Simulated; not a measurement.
Run report: GeSi, single-point calculation

- system: GeSi (4 atoms in the cell)
- method: DFT, r2SCAN, plane waves, PAW

The structure was built on a prototype by a generator. The run did not end well. The geometry comes from this level: r2SCAN.

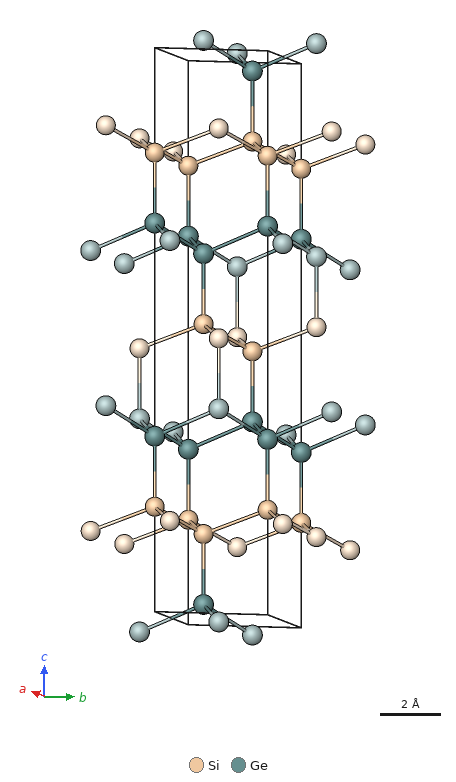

*The input geometry (ball-and-stick view of the cell 3 times as large as that of the calculation, set on its symmetry axes, seen at an oblique angle; neighbours outside the cell are drawn fainter). An atom can appear more than once, as a periodic image.*

Near neighbours in the periodic cell (some may lie outside the picture): Si has 1 Ge at 2.40 Å and 3 Si at 2.39 Å; Ge has 3 Ge at 2.42 Å and 1 Si at 2.40 Å.

The input
```yaml
crystal:
  lattice:
    - [1.9627184939, 1.1331760508, 6.410597609]
    - [-1.9627184939, 1.1331760508, 6.410597609]
    - [0.0, -2.2663521016, 6.410597609]
  atoms:
    - { symbol: Si, position: [0.1861189419, 0.1861189419, 0.1861189419] }
    - { symbol: Ge, position: [0.6889769732, 0.6889769732, 0.6889769732] }
    - { symbol: Si, position: [0.8138810581, 0.8138810581, 0.8138810581] }
    - { symbol: Ge, position: [0.3110230268, 0.3110230268, 0.3110230268] }
kpoints:
  mp_grid: { grid: [6, 6, 6] }
hamiltonian:
  xc: r2scan
scf:
  occupations: { method: fixed }
dielectric: {}
```

Hardware: 2 threads of AMD EPYC (Zen 3), 189 GiB of memory available, shared host.

Launched with:
```bash
dft run input.yaml --threads 2 --pin off --max-ram 2211MiB --backend cpu --events-out ev --progress --plain --runs-dir out
```

The program's output
```
Engine: dft, x86_64-unknown-linux-gnu
Pseudopotentials: kind: paw
Pseudopotential: Si, paw, valence charge 4, recommended cutoff 500 eV (meta_gga), Si.paw
Pseudopotential: Ge, paw, valence charge 14, recommended cutoff 500 eV (meta_gga), Ge.paw
Functional definition: r2SCAN
  parameter k0 = 0.174
  parameter k1 = 0.065
  parameter a1 = 4.9479
  exchange = r2scan_x(k0 = k0, k1 = k1, a1 = a1)
  correlation = r2scan_c
Crystal: 4 atoms, lattice volume = 85.547 Å³
Basis set: ecut = 500 eV, 2135 PW (Γ), exchange–correlation on 200×200×200 points (64 copies of the dense FFT grid, shifted against one another)
Bands: 22, of which v1, the nominal top of the filled ones, is band 18 counted from 1 (17 counted from 0)
Symmetry: 12 space group operations
k-points: 68 of 216 (irreducible under 2 space group operations, time reversal used)
Non-local potential: Si, projectors of the file, l = 0: 2, l = 1: 2, l = 2: 2
Non-local potential: Ge, projectors of the file, l = 0: 2, l = 1: 2, l = 2: 3, l = 3: 1
PAW form: soft (Blöchl's): semilocal exchange-correlation on the pseudo side does not see the compensation charge
PAW frozen core: Si, regenerated for the run's functional (the file was generated under x = pbe(κ = 0.804, μ = 0.2195149727645171), c = pbe(β = 0.06672455060314922))
PAW frozen core: Ge, regenerated for the run's functional (the file was generated under x = pbe(κ = 0.804, μ = 0.2195149727645171), c = pbe(β = 0.06672455060314922))
PAW one-centre angular grid: Si, 302 points (default); XC on 160 Gauss nodes
PAW one-centre angular grid: Ge, 590 points (default); XC on 160 Gauss nodes
Initial density: superposition of atomic densities (neutral atoms: chi_scale 0, normalization atom), corrected by the library's trained network
Initial wavefunctions: pseudopotential atomic-orbital guess
Functional: x = r2scan, c = r2scan; τ floored in thin density (d = 2e-4 eV/Å³)
SCF iter   1: F=—  HF=-9883.842225 eV  |F-HF|=—  |Δ(HF+E_count)|=         —  Δρ=5.44e-3  dr2=2.21e-2  dr2_τ=1.59e-2  ethr=1.77e-3  ⟨swp⟩=4.1  Hψ=6161  notcnv=0  defer=122
preconditioner: auto → Resta (q_TF=auto, 2.362 Å⁻¹)  ε∞=4.5  [insulator: Δε(μ)=0.781 eV  Ē_g=8.602 eV  n_scr=22 (ndim 8)  ℏωp=16.1 eV  f_vac=0.004  ε∞_Penn≈4.5]
SCF iter   2: F=—  HF=-9883.863697 eV  |F-HF|=—  |Δ(HF+E_count)|=   2.15e-2  Δρ=1.95e-3  dr2=3.52e-3  dr2_τ=3.55e-5  ethr=6.15e-5  ⟨swp⟩=2.8  Hψ=3477  notcnv=0  defer=136
SCF iter   3: F=—  HF=-9883.863061 eV  |F-HF|=—  |Δ(HF+E_count)|=   6.37e-4  Δρ=1.26e-3  dr2=1.19e-3  dr2_τ=9.08e-6  ethr=9.77e-6  ⟨swp⟩=3.0  Hψ=2842  notcnv=0  defer=136
SCF iter   4: F=—  HF=-9883.862845 eV  |F-HF|=—  |Δ(HF+E_count)|=   2.16e-4  Δρ=1.39e-4  dr2=1.02e-5  dr2_τ=1.24e-7  ethr=3.31e-6  ⟨swp⟩=2.1  Hψ=1979  notcnv=0  defer=136
SCF iter   5: F=—  HF=-9883.862851 eV  |F-HF|=—  |Δ(HF+E_count)|=   6.12e-6  Δρ=3.20e-5  dr2=9.23e-7  dr2_τ=7.56e-9  ethr=2.84e-8  ⟨swp⟩=2.0  Hψ=2710  notcnv=0  defer=108
SCF iter   6: F=—  HF=-9883.862815 eV  |F-HF|=—  |Δ(HF+E_count)|=   3.52e-5  Δρ=5.48e-6  dr2=2.58e-8  dr2_τ=3.51e-10  ethr=2.56e-9  ⟨swp⟩=2.0  Hψ=2720  notcnv=0  defer=2
SCF iter   7: F=—  HF=-9883.862815 eV  |F-HF|=—  |Δ(HF+E_count)|=   1.89e-8  Δρ=1.22e-6  dr2=1.45e-9  dr2_τ=9.21e-12  ethr=7.17e-11  ⟨swp⟩=2.0  Hψ=2720  notcnv=0  defer=2
SCF iter   8: F=—  HF=-9883.862815 eV  |F-HF|=—  |Δ(HF+E_count)|=  1.93e-10  Δρ=3.40e-7  dr2=9.26e-11  dr2_τ=5.59e-13  ethr=1.00e-12  ⟨swp⟩=5.2  Hψ=5395  notcnv=0
SCF iter   9: F=-9883.862815 eV  HF=-9883.862815 eV  |F-HF|=1.09e-11  |Δ(HF+E_count)|=  2.18e-11  Δρ=6.77e-8  dr2=3.53e-12  dr2_τ=2.01e-14  ethr=1.00e-12  ⟨swp⟩=2.2  Hψ=3005  notcnv=0
SCF 1 converged in 9 iterations: F = -9883.862815 eV  dr2 = 3.53e-12
  greatest PAW one-centre occupation: 0.998 electrons in one spin orbital (limit 2), on the Ge atom at site 3 (counted from 0), in its partial waves of l = 2
NSCF: frozen V_eff on 5 k-points
DFPT response loops at Γ: preconditioner auto → Resta (q_TF=auto, 2.362 Å⁻¹)  ε∞=9.0 (no band partly filled); β = 1.00, the filter's whole step (`scf.mixing.beta` (0.50) is not read by the response loops at its default; to damp them type it under 1.00, their step now; it binds the ground state too); Broyden in place of MSR1
── the response to a field inside a basis, on 12×12×12 k-points: an SCF that follows is theirs, and a resumed run solves both again ──
Bands: 19, of which v1, the nominal top of the filled ones, is band 18 counted from 1 (17 counted from 0)
k-points: 182
Initial density: handed on by an earlier stage of this run
Initial wavefunctions: pseudopotential atomic-orbital guess (no wavefunctions were taken with the density)
Eigensolver: Dense (182 Hₖ)
SCF iter   1: F=—  HF=-9883.879261 eV  |F-HF|=—  |Δ(HF+E_count)|=         —  Δρ=3.96e-4  dr2=1.15e-4  dr2_τ=1.34e-6  ethr=1.00e-1
preconditioner: auto → Resta (q_TF=auto, 2.362 Å⁻¹)  ε∞=5.6  [insulator: Δε(μ)=0.653 eV  Ē_g=7.450 eV  n_scr=22 (ndim 8)  ℏωp=16.1 eV  f_vac=0.004  ε∞_Penn≈5.6]
SCF iter   2: F=—  HF=-9883.879266 eV  |F-HF|=—  |Δ(HF+E_count)|=   4.62e-6  Δρ=2.50e-4  dr2=4.84e-5  dr2_τ=2.03e-7  ethr=3.19e-7
SCF iter   3: F=—  HF=-9883.879269 eV  |F-HF|=—  |Δ(HF+E_count)|=   3.15e-6  Δρ=3.37e-5  dr2=8.25e-7  dr2_τ=1.10e-8  ethr=1.35e-7
SCF iter   4: F=—  HF=-9883.879269 eV  |F-HF|=—  |Δ(HF+E_count)|=   9.28e-9  Δρ=1.48e-5  dr2=2.19e-7  dr2_τ=2.16e-9  ethr=2.29e-9
SCF iter   5: F=-9883.879269 eV  HF=-9883.879269 eV  |F-HF|=6.00e-9  |Δ(HF+E_count)|=   1.06e-7  Δρ=3.36e-6  dr2=9.03e-9  dr2_τ=1.48e-10  ethr=6.08e-10
SCF 1 converged in 5 iterations: F = -9883.879269 eV  dr2 = 9.03e-9
DFPT response loops at Γ: preconditioner auto → Resta (q_TF=auto, 2.362 Å⁻¹)  ε∞=9.6 (no band partly filled); β = 1.00, the filter's whole step (`scf.mixing.beta` (0.50) is not read by the response loops at its default; to damp them type it under 1.00, their step now; it binds the ground state too); Broyden in place of MSR1
Step cancelled. What follows is not a result of the run: it is the report of the run's own solve, on kpoints, which converged after 9 SCF iterations.
Free energy (F): -9883.862815 eV
Harris-Foulkes:  -9883.862815 eV  (|F-HF|=1.09e-11)
Internal energy: -9883.862815 eV  (E = F + TS)
E sigma→0 (E₀):  -9883.862815 eV
Fermi energy:    7.409623 eV
--- Per-component energies (eV) ---
  E_band       = -324.782128
  E_kinetic    = 302.925845
  E_local      = -6118.020780  (includes V_loc(G=0)·N_el)
  E_nonlocal   = 890.241647
  E_hartree    = 2740.591133
  E_xc         = -241.285407
  E_vxc        = -235.398865  (∫ρ·V_xc dr)
  E_paw        = -5107.671999  (= ΣΔE_a)
  E_vpaw       = -657.218080  (= ΣTr[D̂ρ^β])
  E_aug_tail   = 0.000044  (compensation charges beyond the density's cutoff)
  E_vtau       = 11.505911  (kinetic-family band-sum trace: ∫τ·v_τ [+ j·A + Jᵃ·Aᵃ] dr)
  E_ewald      = -2348.318901
  E_core_change = -2.324397  (= ΣΔE_core)
  E_smearing   = -0.000000  (= −TS)
  E_closure    = 0.000000  (closes the sum)
  Σ components = -9883.862815   (vs F -9883.862815, Δ=0.00e0)
--- Band table (eV; the first three rows and the last of 68) ---
  k-point 0: bands = ["-17.8050", "-17.8050", "-17.7175", "-17.7175", "-17.6423", "-17.6420", "-17.5111", "-17.5111", "-17.4783", "-17.4783", "-5.6547", "-3.2159", "-0.2773", "5.8266", "5.8266", "7.2972", "7.4096", "7.4096", "8.2261", "9.5630", "9.9054", "9.9054"]
  k-point 1: bands = ["-17.8113", "-17.8048", "-17.7105", "-17.6986", "-17.6513", "-17.6307", "-17.5308", "-17.5254", "-17.4744", "-17.4669", "-5.3169", "-2.9329", "-0.1374", "4.0165", "4.9993", "5.4237", "6.5306", "6.5785", "9.2988", "9.8551", "10.4023", "11.1027"]
  k-point 2: bands = ["-17.8179", "-17.7920", "-17.7110", "-17.6829", "-17.6633", "-17.5891", "-17.5615", "-17.5365", "-17.4870", "-17.4561", "-4.3381", "-2.2692", "-0.3010", "2.2575", "2.7246", "4.8660", "5.0788", "5.4934", "8.8506", "9.6565", "11.2284", "12.3642"]
  k-point 67: bands = ["-17.8050", "-17.8050", "-17.7175", "-17.7175", "-17.6425", "-17.6417", "-17.5111", "-17.5111", "-17.4783", "-17.4783", "-5.1245", "-4.4545", "2.6070", "3.1152", "6.0984", "6.0984", "6.7626", "6.7626", "8.9437", "9.0489", "10.6614", "10.6614"]
End of that report.
Error: SIGTERM received: cancelled by the caller after 0 completed visits to k-points in the stopped stage of the field's basis
```

What the run reported

- outcome: stopped at the time limit
- space group (tolerance 0.01 Å): R-3m (166)
- wall time: 7.3 min (CPU time 14 min)
- peak memory: 1.9 GiB

Diagnosis

The run was cut off by its time limit, so the output is incomplete.
